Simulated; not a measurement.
# Tc(0001) / 4.5 Å / 1 layer Pd(111) / 4.5 Å / Tc(0001) under bias, part 2 of 2

Wanted: I(V), the biased transmission and the potential profile of Tc(0001) / 4.5 Å / 1 layer Pd(111) / 4.5 Å / Tc(0001).

unnamed code; plane-wave DFT, PBE, PAW files; density and current solved under bias between two reservoirs (Landauer), atoms on ideal sites; PAW set dft+soft_1.

So far. Step 2 (With a voltage probe of 50 meV): The biased cycles converged, and the potential of a lead differs from one period to the next by at most 63 meV, more than the few hundredths of an eV wanted.

## (3) Coherent transport alone

The probe is taken away, which leaves coherent transport: elastic scattering and the film's resonances stay, the loss of phase and energy in the film goes, and states bound in the film are filled by rule, by the side they lie on.

Contents of input.yaml:

```yaml
crystal:
  lattice:
    - [2.74, 0.0, 0.0]
    - [-1.37, 2.3729096064, 0.0]
    - [0.0, 0.0, 71.378]
  atoms:
    - { symbol: Tc, position: [0.3333333333, 0.6666666667, 0.0980694332] }
    - { symbol: Tc, position: [0.6666666667, 0.3333333333, 0.1288772451] }
    - { symbol: Tc, position: [0.3333333333, 0.6666666667, 0.159685057] }
    - { symbol: Tc, position: [0.6666666667, 0.3333333333, 0.190492869] }
    - { symbol: Tc, position: [0.3333333333, 0.6666666667, 0.2213006809] }
    - { symbol: Tc, position: [0.6666666667, 0.3333333333, 0.2521084928] }
    - { symbol: Tc, position: [0.3333333333, 0.6666666667, 0.2829163047] }
    - { symbol: Tc, position: [0.6666666667, 0.3333333333, 0.3137241167] }
    - { symbol: Tc, position: [0.3333333333, 0.6666666667, 0.3445319286] }
    - { symbol: Tc, position: [0.6666666667, 0.3333333333, 0.3753397405] }
    - { symbol: Tc, position: [0.3333333333, 0.6666666667, 0.4061475525] }
    - { symbol: Tc, position: [0.6666666667, 0.3333333333, 0.4369553644] }
    - { symbol: Pd, position: [0.0, 0.0, 0.5] }
    - { symbol: Tc, position: [0.6666666667, 0.3333333333, 0.5630446356] }
    - { symbol: Tc, position: [0.3333333333, 0.6666666667, 0.5938524475] }
    - { symbol: Tc, position: [0.6666666667, 0.3333333333, 0.6246602595] }
    - { symbol: Tc, position: [0.3333333333, 0.6666666667, 0.6554680714] }
    - { symbol: Tc, position: [0.6666666667, 0.3333333333, 0.6862758833] }
    - { symbol: Tc, position: [0.3333333333, 0.6666666667, 0.7170836953] }
    - { symbol: Tc, position: [0.6666666667, 0.3333333333, 0.7478915072] }
    - { symbol: Tc, position: [0.3333333333, 0.6666666667, 0.7786993191] }
    - { symbol: Tc, position: [0.6666666667, 0.3333333333, 0.809507131] }
    - { symbol: Tc, position: [0.3333333333, 0.6666666667, 0.840314943] }
    - { symbol: Tc, position: [0.6666666667, 0.3333333333, 0.8711227549] }
    - { symbol: Tc, position: [0.3333333333, 0.6666666667, 0.9019305668] }
kpoints:
  mp_grid: { grid: [8, 8, 1] }
hamiltonian:
  xc: pbe
  pseudopotentials: { kind: paw, paw: { Pd: "soft_1/Pd.paw" } }
scf:
  occupations: { method: fermi_dirac, width: 0.1 }
  max_iter: 80
output:
  current_voltage:
    leads: [[5, 7], [18, 20]]
    bias: [0.5]
    kmesh: [16, 16]
    de: 0.036
    electrode_ends: [11, 13]
  write_potential: true
  write_density: true
  volumetric_format: npy
```

Launch:

```sh
dft run input.yaml --threads 4 --pin off --max-ram 15360MiB --backend cpu --events-out ev --progress --plain --runs-dir out
```

Numbers of over 12 decimals in the logs are rounded to 6 here.

What it wrote:

```text
[...]
Crystal: 25 atoms, lattice volume = 464.084 Å³
Basis set: ecut = 500 eV, 11421 PW (Γ)
Bands: 227, of which v1, the nominal top of the filled ones, is band 189 counted from 1 (188 counted from 0)
Symmetry: 12 space group operations
[...]
k-points: 10 of 64 (time reversal used)
[...]
SCF iter   1: F=—  HF=-136572.960694 eV  |F-HF|=—  |Δ(HF+E_count)|=         —  Δρ=2.12e-1  dr2=1.00e4  ethr=3.10e-3  ⟨swp⟩=6.6  Hψ=9404  notcnv=0  defer=1
[...]
SCF iter  14: F=-136521.456185 eV  HF=-136521.456185 eV  |F-HF|=2.10e-8  |Δ(HF+E_count)|=   8.29e-9  Δρ=8.51e-7  dr2=2.29e-8  ethr=2.65e-11  ⟨swp⟩=27.0  Hψ=14636  notcnv=0
SCF 1 converged in 14 iterations: F = -136521.456185 eV  dr2 = 2.29e-8
[...]
bias +0 V, iteration  1: dr2 2.48e-1 eV, mean Fermi level 16.1457 eV
bias +0 V, iteration  2: dr2 3.04e-3 eV, mean Fermi level 16.1472 eV
bias +0 V, iteration  3: dr2 6.59e-5 eV, mean Fermi level 16.1475 eV
bias +0 V, iteration  4: dr2 1.14e-5 eV, mean Fermi level 16.1475 eV
bias +0 V, iteration  5: dr2 2.08e-6 eV, mean Fermi level 16.1476 eV
bias +0 V, iteration  6: dr2 5.98e-8 eV, mean Fermi level 16.1476 eV
bias +0.5 V, iteration  1: dr2 9.69e2 eV, mean Fermi level 16.1604 eV
bias +0.5 V, iteration  2: dr2 1.00e1 eV, mean Fermi level 16.1496 eV
bias +0.5 V, iteration  3: dr2 3.68e-1 eV, mean Fermi level 16.1521 eV
bias +0.5 V, iteration  4: dr2 8.06e-3 eV, mean Fermi level 16.1542 eV
bias +0.5 V, iteration  5: dr2 1.25e-3 eV, mean Fermi level 16.1542 eV
bias +0.5 V, iteration  6: dr2 5.13e-5 eV, mean Fermi level 16.1544 eV
bias +0.5 V, iteration  7: dr2 9.01e-6 eV, mean Fermi level 16.1544 eV
bias +0.5 V, iteration  8: dr2 2.02e-6 eV, mean Fermi level 16.1544 eV
bias +0.5 V, iteration  9: dr2 1.68e-8 eV, mean Fermi level 16.1544 eV
transmission: 147 of 1470 steps passed
transmission: 294 of 1470 steps passed
[...]
transmission: 1470 of 1470 steps passed
[...]
SCF converged after 14 iterations
Free energy (F): -136521.456185 eV
[...]
Internal energy: -136520.607799 eV  (E = F + TS)
E sigma→0 (E₀):  -136521.031992 eV
Entropy (-TS):   -0.848385 eV (-33.935 meV/atom)
Fermi energy:    16.140852 eV
[...]
--- Band table (eV; the first three rows and the last of 10) ---
  k-point 0: bands = [... 185 lower, 15.1396, 15.1396, 15.1396, 15.2460, 15.2460, 15.2460, 15.2460, 15.4783, ... 34 higher]
  k-point 1: bands = [... 185 lower, 15.2885, 15.3220, 15.3280, 15.3287, 15.4241, 15.4241, 15.4631, 15.4896, ... 34 higher]
  k-point 2: bands = [... 185 lower, 15.6042, 15.6113, 15.6996, 15.6997, 15.9063, 15.9381, 15.9381, 16.1755, ... 34 higher]
  k-point 9: bands = [... 185 lower, 16.0003, 16.0003, 16.1004, 16.1004, 16.2758, 16.2759, 16.5999, 16.6001, ... 34 higher]
--- Current–voltage curve ---
[...]
electrodes : end at 31.19 and 40.19 Å
  density    : 375 bands, filled at a thermal energy of 1.000e-1 eV; current at 300 K
[...]
At 0 V the conductance is 4.4777e-6 S, 6.8869e13 S/m².
  At 0.5 V, more electrons lie in bound states, which couple to no lead and are filled by their side, than have moved since 0 V: before a thin film that holds them the field can be low. See output.current_voltage.electrode_ends.
```

The job ended after 16 min (4 threads of Arm Neoverse V1, shared host; peak memory 5.3 GiB).

This step gave:

| Quantity | Value |
| --- | --- |
| conductance at 0 V | 6.89e13 S/m² |
| conductance at 0 V per cell | 0.05779 G₀ |
| current at 0.5 V | 1.75e-6 A |
| voltage drop at 0.5 V | 0.4713 V |
| I/V at the lowest positive bias, per cell | 0.04508 G₀ |

Cell area 6.502 Å². Current through one cell, I against bias:

```
bias (V)  current through one cell, I (μA)
   0.000                                 0
   0.500                              1.75
```

Curves for up to five of the biases; the window between the two Fermi levels is ±V/2. Transmission per spin, zone mean against energy, zero at the mean Fermi level; read off at these points:

```
energy (eV)     0 V   0.5 V
     -0.540       -  0.0576
     -0.468       -  0.0513
     -0.360       -   0.104
     -0.288   0.113  0.0626
     -0.216  0.0767  0.0350
     -0.144  0.0937  0.0541
     -0.108  0.0881  0.0498
     -0.036  0.0517  0.0225
      0.000  0.0937  0.0220
      0.036  0.0566  0.0795
      0.108   0.117  0.0599
      0.216   0.113  0.0402
      0.288  0.0884  0.0601
      0.360       -  0.0325
      0.468       -  0.0269
      0.540       -  0.0386
```

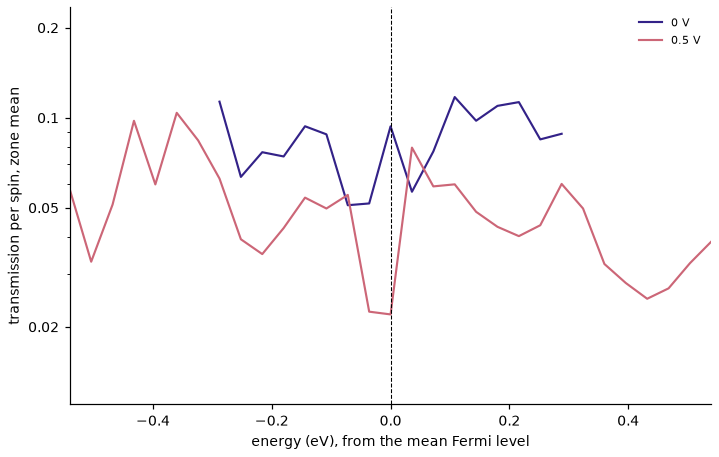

Transmission per spin, zone mean against energy.

Table of open channels of the leads at 0 V, zone mean by energy, zero at the Fermi level:

```csv
energy (eV),channels left,channels right
-0.288,1.52,1.52
-0.252,1.56,1.56
-0.216,1.61,1.61
-0.180,1.52,1.52
-0.144,1.56,1.56
-0.108,1.52,1.52
-0.072,1.38,1.38
-0.036,1.38,1.38
0.000,1.55,1.55
0.036,1.59,1.59
0.072,1.45,1.45
0.108,1.55,1.55
0.144,1.52,1.52
0.180,1.41,1.41
0.216,1.41,1.41
0.252,1.41,1.41
0.288,1.45,1.45
```

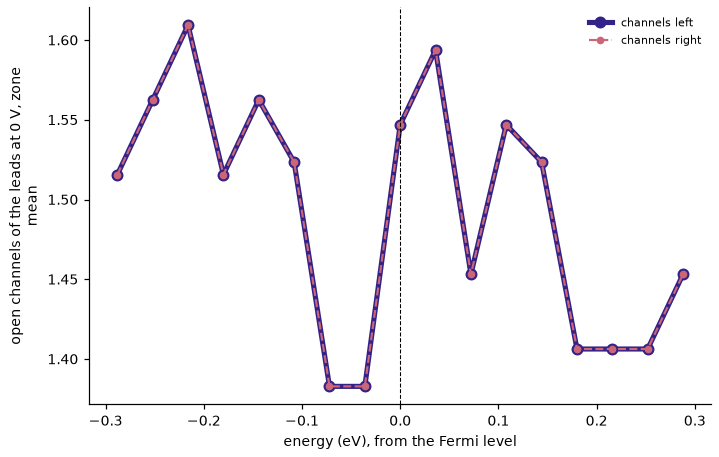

Open channels of the leads at 0 V, zone mean against energy.

Hartree potential energy less that at 0 V, planar mean, 0.5 V against z:

```csv
z (Å),"Hartree potential energy less that at 0 V, planar mean, 0.5 V (eV)"
5,0.242
10,0.257
15,0.255
20,0.247
25,0.235
30,0.222
35,-0.0955
40,-0.202
45,-0.226
50,-0.233
55,-0.240
60,-0.243
65,-0.244
70,-0.0604
```

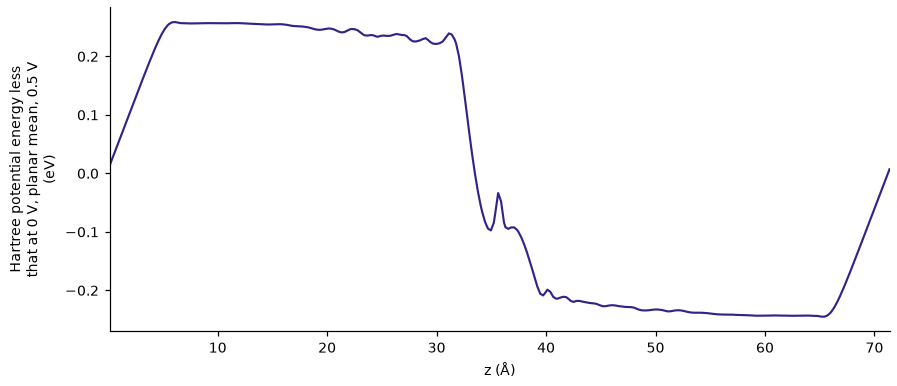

Hartree potential energy less that at 0 V, planar mean, 0.5 V against z.

The conductance at 0 V is 6.9e13 S/m², 7.0 % under the 7.4e13 S/m² of the last finished run.

## (4) Outcome

| Property | Result |
| --- | --- |
| conductance at 0 V, with the probe | 7.4e13 S/m² |
| current density at 0.5 V, with the probe | 3.47e13 A/m² |
| voltage drop at 0.5 V, with the probe | 0.470 V |

With the voltage probe the junction passes 3.5e13 A/m² at 0.5 V and has a conductance of 7.4e13 S/m² at 0 V. With 0.062 G0 per surface cell the junction lies between tunnelling and contact. 93.9 % of the bias falls between the cuts in the two leads at 0.5 V, the rest at the reservoirs. The leads' potential fails to repeat by up to 63 meV, more than the few hundredths of an eV wanted. On every other k-point the current with the probe differs by up to 22 % (at 0.5 V), so the mesh isn't converged. On every other k-point the current without the probe differs by up to 9.7 % (at 0.5 V), a sign, though no proof, that the mesh serves. With the voltage probe the current at 0.5 V is 1.29 times that of coherent transport alone; a probe lets electrons enter the film and leave at another wavevector and energy, and it also changes the film's filling under bias. Pd(111) is compressed by 0.38 % in plane to fit Tc(0001).

[Logs are printed without paths, hosts, clocks, repeated set-up lines and the standing remarks that a program may print on its own settings, such as how far it seeks lower states.]

[Hosts, paths, dates, database ids (printed as entryN), source tags and the programs' standing remarks are cut or masked in the printed files.]
